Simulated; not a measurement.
```xyz
7
charge 0, multiplicity 1
C     1.1831    0.2268    0.7295
C     0.0874    0.0169    0.0538
Si   -1.3269   -0.2542   -0.8182
H    -1.9776   -1.5768   -0.8231
H    -1.9568    0.8228   -1.6031
H     1.1672    0.5648    1.7655
H     2.1697    0.0749    0.2922
```

Work out the structure from the coordinates.

It has 7 atoms: 2 carbon, 4 hydrogen and 1 silicon (C₂H₄Si). The point group is C2v. Coordination: 1 C trigonal planar; 1 C linear; 1 Si trigonal planar.

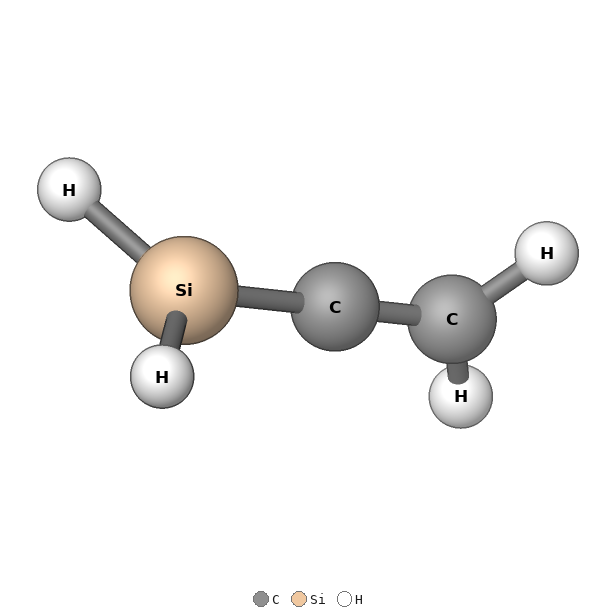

Figure made from data computed with an electronic-structure code.

Cost: the r2SCAN-D4/def2-TZVPP run behind this (7 atoms in its input) took 3.1 s of wall time on 2 threads of Arm Neoverse V1. The host was shared, so the time is rough. The program was a development build.
